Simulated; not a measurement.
## Electronic structure of HCN···ClH₃Si (SMILES C#N.[SiH3]Cl) in real space

Input file:

```
crystal:
  periodic: [false, false, false]
  atoms:
    - {symbol: C, position_ang: [0.209676, 0.024006, -2.306289]}
    - {symbol: N, position_ang: [-0.911113, 0.189874, -2.135322]}
    - {symbol: H, position_ang: [1.256456, -0.131274, -2.455395]}
    - {symbol: Si, position_ang: [-0.246212, 0.001227, 1.413502]}
    - {symbol: Cl, position_ang: [1.711254, -0.253085, 0.804202]}
    - {symbol: H, position_ang: [-0.717290, 1.314758, 0.926577]}
    - {symbol: H, position_ang: [-0.249670, -0.039996, 2.894133]}
    - {symbol: H, position_ang: [-1.053202, -1.105711, 0.858593]}
basis:
  gaussian: {orbitals: "def2-TZVPPD.json"}
hamiltonian: {xc: pbe0, dispersion: d4}
output: {orbitals: {seedname: orbitals}}
```

Run with:

```sh
dft run in.yaml --threads 4 --pin off --events-out ev --progress --plain --max-ram 9574MiB
```

Geometry: PBE0-D4/def2-TZVP.

The calculation used RKS PBE0-D4/def2-TZVPPD.

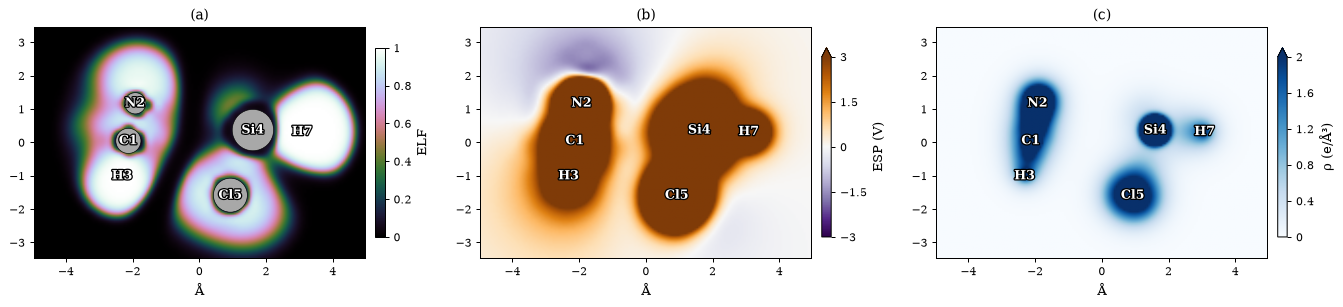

Figure 1. (a) electron localisation function; (b) electrostatic potential; (c) total electron density on the plane of atoms Cl5, Si4 and H7. Grey discs cover the atomic cores in the ELF map.

Read the bonding off the picture.

Atoms in the plane: C, N, H, Si and Cl. Si4···N2 (3.62 Å): the density falls to about 0.03 e/Å³ on the way; the ELF dips to about 0 between them; a non-bonded, intermolecular contact. C–N (1.15 Å): ρ is about 3.7 e/Å³ halfway; the ELF peaks at about 0.85 between the atoms: a short, multiple covalent bond. Si–Cl (2.07 Å): ρ at the midpoint is about 0.88 e/Å³; the ELF peaks at about 0.90 between the atoms; a polar covalent bond. C–H (1.07 Å): the density is about 2.2 e/Å³ at the midpoint; the ELF climbs to about 1 towards the hydrogen, as it does in any bond to H; a covalent bond by its length. Si–H (1.48 Å): ρ at the midpoint is about 0.83 e/Å³; the ELF climbs to about 1 towards the hydrogen. The ELF also peaks beside Cl5 and N2, away from the bonds: lone-pair regions. Outside the dense part of the complex the potential is most negative (−1.8 V) near N2.

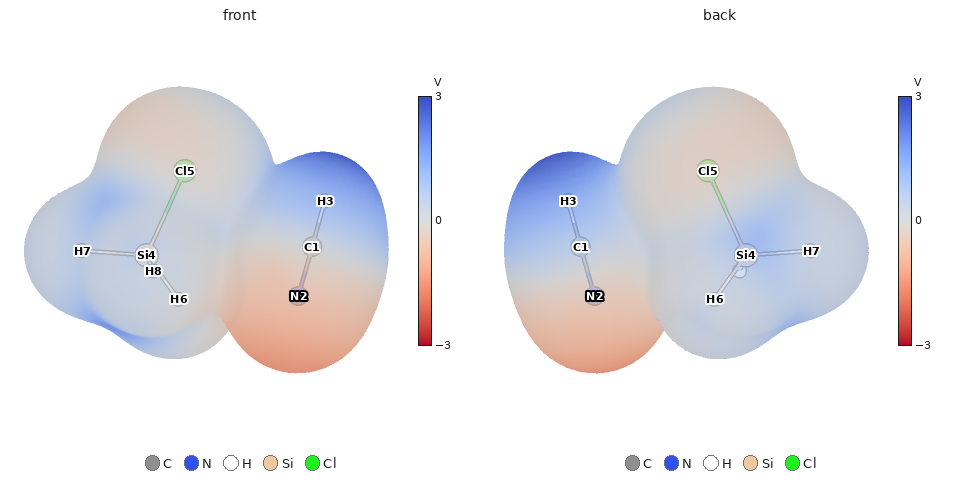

Figure 2. The molecular electrostatic potential painted on the density surface at 0.002 e/bohr³, seen from the front and from behind; the colour scale runs from red (negative) to blue (positive).

Where is the surface potential most negative and most positive?

The most negative region (about −1.4 V) lies over N2, the most positive (about +2.6 V) over H3. Cl5 shows a σ-hole: about +0.4 V at the tip opposite its bond, against about 0.0 V on its flanks. N2 is a likely acceptor of a hydrogen bond.

Timing: the PBE0-D4/def2-TZVPPD run behind this (8 atoms in its input) needed 0.85 s (wall time) on 4 threads of AMD EPYC 9R45. The host was shared, and the program was a development build.
